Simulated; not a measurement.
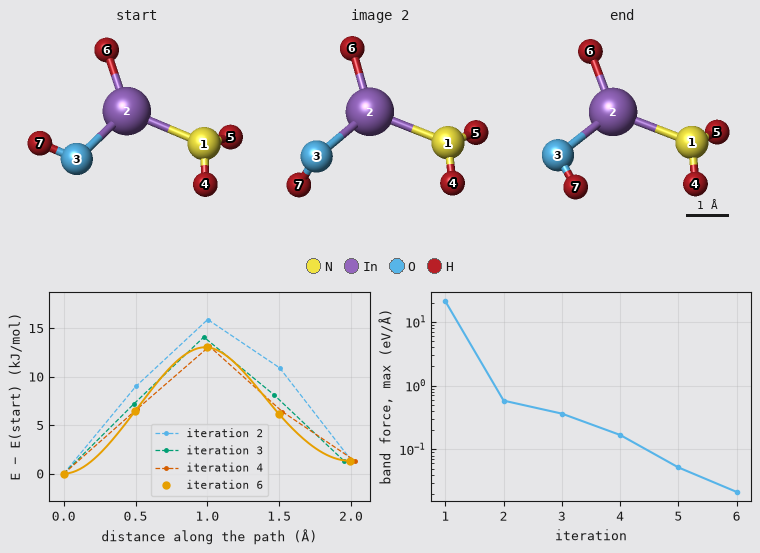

A nudged-elastic-band calculation for InNH₄O. Images are numbered from 0 (start) to 4 (end). The plot follows the band through its iterations. Style: ball-and-stick. Shown at a tilt.

Level of theory: RKS PBE-D4/def2-SVP. Set-up: 3 movable images; no climbing image; force threshold 0.03 eV/Å; iteration limit 60; starting path through a guess of the saddle point.

Question: How did the profile develop, and is the result final?

Answer: The run is converged, with reservations. The band converged in 6 iterations. The largest component of the band force went from 21 to 0.021 eV/Å. No image climbed, so unless symmetry puts the highest image on the saddle point, the true maximum along this path can be higher. So few images resolve the path coarsely. The first iteration put the highest image at 238.8 kJ/mol. The highest point, image 2, lies 13.0 kJ/mol above the start and 11.7 kJ/mol above the end; the end is at +1.3 kJ/mol relative to the start.

The run took 41 s on 1 thread of Intel(R) Xeon(R) Processor @ 2.70GHz, with other jobs on the host, peak memory 0.14 GiB.
